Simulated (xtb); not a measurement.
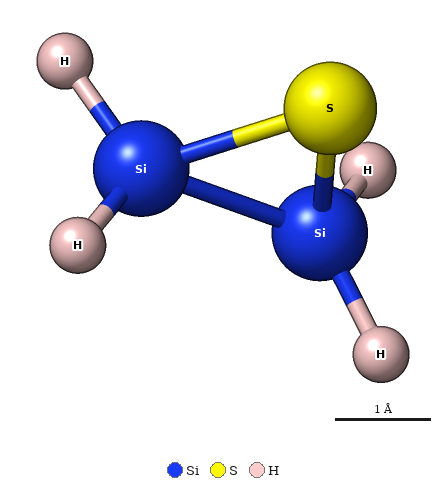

*The structure (ball-and-stick view, seen at a tilt).*

Bond lengths as drawn: H–Si 1.45 Å, Si–Si 2.28 Å and S–Si 2.19 Å.

Single-point calculation of Si2H4S

Si2H4S, computed with GFN2-xTB (xtb 6.7.1).

The geometry comes from this level: GFN2-xTB.

Input file (struc.xyz):
```
7
start
Si    -0.92199    -0.12953    -0.68026
Si     0.81388     0.48503     0.65640
S      0.48876    -1.61124     0.10431
H     -2.26815    -0.35416    -0.17748
H     -0.87008    -0.05766    -2.13181
H      0.67909     0.68512     2.09076
H      2.07849     0.98244     0.13807
```

Run as:
```bash
xtb --iterations 250 -- struc.xyz | tee struc.out
```

What the program printed:
```
* xtb version 6.7.1
   ID    Z sym.   atoms
    1   14 Si     1, 2
    2   16 S      3
    3    1 H      4-7

           -------------------------------------------------
          |                Calculation Setup                |
           -------------------------------------------------

          program call               : xtb --iterations 250 -- struc.xyz
          coordinate file            : struc.xyz
          omp threads                :                     1

           -------------------------------------------------
          |                 G F N 2 - x T B                 |
           -------------------------------------------------

      * Hamiltonian:
        H0-scaling (s, p, d)           1.850000    2.230000    2.230000
        zeta-weighting                 0.500000
      * Dispersion:
        s8                             2.700000
        a1                             0.520000
        a2                             5.000000
        s9                             5.000000
      * Repulsion:
        kExp                           1.500000    1.000000
        rExp                           1.000000
      * Coulomb:
        alpha                          2.000000
        third order                    shell-resolved
        anisotropic                    true
        a3                             3.000000
        a5                             4.000000
        cn-shift                       1.200000
        cn-exp                         4.000000
        max-rad                        5.000000

          ...................................................
          :                      SETUP                      :
          :.................................................:
          :  # basis functions                  34          :
          :  # atomic orbitals                  31          :
          :  # shells                           13          :
          :  # electrons                        18          :
          :  max. iterations                   250          :
          :  Hamiltonian                  GFN2-xTB          :
          :  restarted?                      false          :
          :  GBSA solvation                  false          :
          :  PC potential                    false          :
          :  electronic temp.          300.0000000     K    :
          :  accuracy                    1.0000000          :
          :  -> integral cutoff          0.2500000E+02      :
          :  -> integral neglect         0.1000000E-07      :
          :  -> SCF convergence          0.1000000E-05 Eh   :
          :  -> wf. convergence          0.1000000E-03 e    :
          :  Broyden damping             0.4000000          :
          :  net charge                          0          :
          :  unpaired electrons                  0          :
          ...................................................

 iter      E             dE          RMSdq      gap      omega  full diag
   1     -8.6602521 -0.866025E+01  0.115E+01    3.40       0.0  T
   2     -8.7952124 -0.134960E+00  0.245E+00    2.69       1.0  T
   3     -8.8020461 -0.683367E-02  0.281E+00    3.07       1.0  T
   4     -8.8041513 -0.210519E-02  0.536E-01    3.05       1.0  T
   5     -8.8039609  0.190430E-03  0.720E-01    3.12       1.0  T
   6     -8.8044376 -0.476771E-03  0.105E-01    3.09       1.0  T
   7     -8.8044413 -0.363248E-05  0.717E-02    3.09       1.0  T
   8     -8.8044515 -0.102358E-04  0.243E-02    3.10       1.6  T
   9     -8.8044517 -0.238098E-06  0.191E-02    3.10       2.0  T
  10     -8.8044524 -0.661897E-06  0.542E-03    3.09       7.0  T
  11     -8.8044524 -0.312167E-07  0.132E-03    3.09      28.7  T
  12     -8.8044524 -0.185785E-08  0.176E-04    3.09     214.7  T
  13     -8.8044524  0.307434E-10  0.147E-04    3.09     257.2  T

   *** convergence criteria satisfied after 13 iterations ***

         #    Occupation            Energy/Eh            Energy/eV
      -------------------------------------------------------------
         1        2.0000           -0.7824678             -21.2920
       ...           ...                  ...                  ...
         3        2.0000           -0.6511730             -17.7193
         4        2.0000           -0.4544264             -12.3656
         5        2.0000           -0.4467740             -12.1573
         6        2.0000           -0.4315239             -11.7424
         7        2.0000           -0.3931675             -10.6986
         8        2.0000           -0.3605966              -9.8123
         9        2.0000           -0.3591396              -9.7727 (HOMO)
        10                         -0.2454164              -6.6781 (LUMO)
        11                         -0.2125147              -5.7828
        12                         -0.2035129              -5.5379
        13                         -0.1787362              -4.8637
        14                         -0.1780846              -4.8459
       ...                                ...                  ...
        31                          1.0421885              28.3594
      -------------------------------------------------------------
                  HL-Gap            0.1137232 Eh            3.0946 eV
             Fermi-level           -0.3022780 Eh           -8.2254 eV

 SCC (total)                   0 d,  0 h,  0 min,  0.025 sec
 SCC setup                      ...        0 min,  0.000 sec (  0.454%)
 Dispersion                     ...        0 min,  0.000 sec (  0.156%)
 classical contributions        ...        0 min,  0.000 sec (  0.088%)
 integral evaluation            ...        0 min,  0.002 sec (  7.911%)
 iterations                     ...        0 min,  0.014 sec ( 55.188%)
 molecular gradient             ...        0 min,  0.009 sec ( 35.330%)
 printout                       ...        0 min,  0.000 sec (  0.777%)

         :::::::::::::::::::::::::::::::::::::::::::::::::::::
         ::                     SUMMARY                     ::
         :::::::::::::::::::::::::::::::::::::::::::::::::::::
         :: total energy              -8.743535407958 Eh    ::
         :: gradient norm              0.000176599233 Eh/a0 ::
         :: HOMO-LUMO gap              3.094564824852 eV    ::
         ::.................................................::
         :: SCC energy                -8.804450727821 Eh    ::
         :: -> isotropic ES            0.033205736562 Eh    ::
         :: -> anisotropic ES         -0.002896879787 Eh    ::
         :: -> anisotropic XC          0.003028978992 Eh    ::
         :: -> dispersion             -0.004762615640 Eh    ::
         :: repulsion energy           0.060915319864 Eh    ::
         :: add. restraining           0.000000000000 Eh    ::
         :: total charge               0.000000000000 e     ::
         :::::::::::::::::::::::::::::::::::::::::::::::::::::

           -------------------------------------------------
          |                Property Printout                |
           -------------------------------------------------

    * Orbital Energies and Occupations

         #    Occupation            Energy/Eh            Energy/eV
      -------------------------------------------------------------
         1        2.0000           -0.7824678             -21.2920
         2        2.0000           -0.6571165             -17.8811
         3        2.0000           -0.6511730             -17.7193
         4        2.0000           -0.4544264             -12.3656
         5        2.0000           -0.4467740             -12.1573
         6        2.0000           -0.4315239             -11.7424
         7        2.0000           -0.3931675             -10.6986
         8        2.0000           -0.3605966              -9.8123
         9        2.0000           -0.3591396              -9.7727 (HOMO)
        10                         -0.2454164              -6.6781 (LUMO)
        11                         -0.2125147              -5.7828
        12                         -0.2035129              -5.5379
        13                         -0.1787362              -4.8637
        14                         -0.1780846              -4.8459
        15                         -0.1383782              -3.7655
        16                         -0.1157113              -3.1487
        17                         -0.0845665              -2.3012
        18                         -0.0843701              -2.2958
        19                         -0.0780050              -2.1226
        20                         -0.0339981              -0.9251
       ...                                ...                  ...
        31                          1.0421885              28.3594
      -------------------------------------------------------------
                  HL-Gap            0.1137232 Eh            3.0946 eV
             Fermi-level           -0.3022780 Eh           -8.2254 eV

     #   Z          covCN         q      C6AA      α(0)
     1  14 Si       3.664     0.395   100.034    19.169
     2  14 Si       3.664     0.395   100.038    19.169
     3  16 S        1.740    -0.504   163.713    21.537
     4   1 H        0.921    -0.072     4.662     3.377
     5   1 H        0.921    -0.071     4.660     3.376
     6   1 H        0.921    -0.071     4.658     3.375
     7   1 H        0.921    -0.071     4.657     3.375

 Mol. C6AA /au·bohr⁶  :       1703.770821
 Mol. C8AA /au·bohr⁸  :      82838.288098
 Mol. α(0) /au        :         73.378261

Wiberg/Mayer (AO) data.
largest (>0.10) Wiberg bond orders for each atom

 ---------------------------------------------------------------------------
     #   Z sym  total        # sym  WBO       # sym  WBO       # sym  WBO
 ---------------------------------------------------------------------------
     1  14 Si   3.719 --     3 S    0.988     2 Si   0.909     5 H    0.869
                             4 H    0.869
     2  14 Si   3.717 --     3 S    0.986     1 Si   0.909     7 H    0.869
                             6 H    0.869
     3  16 S    2.120 --     1 Si   0.988     2 Si   0.986
     4   1 H    0.995 --     1 Si   0.869
     5   1 H    0.995 --     1 Si   0.869
     6   1 H    0.995 --     2 Si   0.869
     7   1 H    0.995 --     2 Si   0.869
 ---------------------------------------------------------------------------

Topologies differ in total number of bonds
Writing topology from bond orders to xtbtopo.mol

molecular dipole:
                 x           y           z       tot (Debye)
 q only:       -0.494       1.629      -0.106
   full:       -0.549       1.803      -0.119       4.801
molecular quadrupole (traceless):
                xx          xy          yy          xz          yz          zz
 q only:        1.856       1.926      -3.677       0.801       0.642       1.821
  q+dip:        3.703       3.940      -7.827       0.873       1.121       4.123
   full:        3.129       3.269      -6.304       1.195       1.050       3.176

           -------------------------------------------------
          | TOTAL ENERGY               -8.743535407958 Eh   |
          | GRADIENT NORM               0.000176599233 Eh/α |
          | HOMO-LUMO GAP               3.094564824852 eV   |
           -------------------------------------------------

------------------------------------------------------------------------
------------------------------------------------------------------------
 total:
 *  cpu-time:     0 d,  0 h,  0 min,  0.034 sec
 * ratio c/w:     0.612 speedup
 SCF:
 *  cpu-time:     0 d,  0 h,  0 min,  0.016 sec
 * ratio c/w:     0.586 speedup
```

Summary:

- outcome: converged
- electrons treated: 18
- total energy: −8.743535 hartree
- dispersion energy: −0.004763 hartree
- basis functions: 34
- HOMO: −9.77 eV
- LUMO: −6.68 eV
- dipole moment: 4.80 D
- hardware: 1 thread of Intel Xeon @ 2.50GHz (Skylake/Cascade Lake), 189 GiB of memory available, shared host
- peak memory: 0.071 GiB
